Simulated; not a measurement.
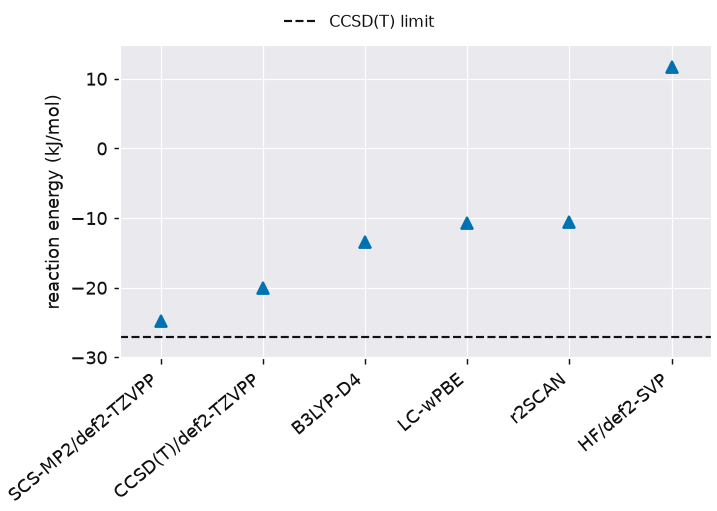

Electronic reaction energy of CH₄ClFSi (FC([SiH3])Cl) + HCl (Cl) → CH₄Cl₂Si ([SiH3]C(Cl)Cl) + HF (F) (SMILES in brackets) at several levels (functionals in def2-TZVPP unless a basis is named), isolated molecules at PBE0-D4 triple-zeta geometries, minima by their frequencies, no zero-point or thermal terms. The line is frozen-core CCSD(T) at the basis limit (MP2 extrapolated from triple and quadruple zeta, plus CCSD(T) less MP2 in a smaller set). No dispersion term is added to LC-wPBE and r2SCAN. The distance of SCS-MP2/def2-TZVPP, CCSD(T)/def2-TZVPP and HF/def2-SVP to the limit includes basis error. The limit lies 7.0 kJ/mol from CCSD(T)/def2-TZVPP, so the line itself is uncertain by a part of that.

**What do zero-point energy and temperature add?**

Zero-point change 3.4 kJ/mol; at 298.15 K and 1 bar the CCSD(T) limit plus thermal terms gives an enthalpy of reaction of −23.0 and a free energy of −22.1 kJ/mol (harmonic PBE0-D4 modes, ideal gas).

**Which level comes closest to the line (CCSD(T) limit), and which misses most?**

Closest SCS-MP2/def2-TZVPP (−24.8 kJ/mol), against −27.1 kJ/mol; farthest HF/def2-SVP (11.7 kJ/mol).
